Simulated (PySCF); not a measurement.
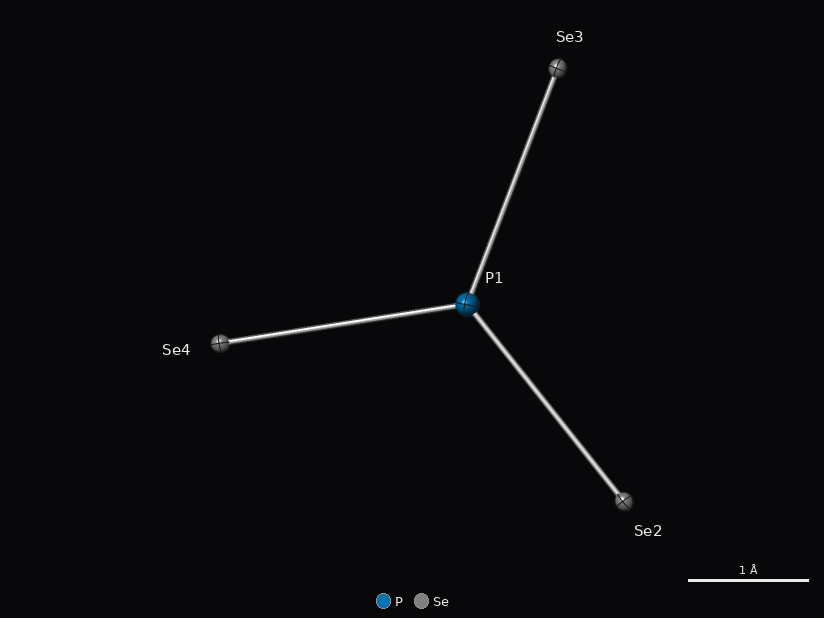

Displacement ellipsoids at the 50 % level, enlarged 2 times, from the internal vibrations of the free molecule (harmonic, no overall translation or rotation; no half-axis is drawn under 0.075 Å). The species has charge −1 and is a spin singlet. Vibrations computed with RKS-based PBE0, P def2-SVPD, Se def2-SVPD; non-relativistic; density fitting (PySCF 2.14.0). Temperature: 0 K (zero-point motion alone).

Give the displacement parameters, one line for each set of equivalent atoms.

```
         atom  U_eq (Å²)   rms amplitudes (Å)
           P1     0.0015  0.033, 0.033, 0.048
Se2, Se3, Se4    0.00045  0.006, 0.024, 0.027
```

Run time: the PySCF run behind this (4 atoms in its input) took 39 s on 4 threads (processor not recorded).
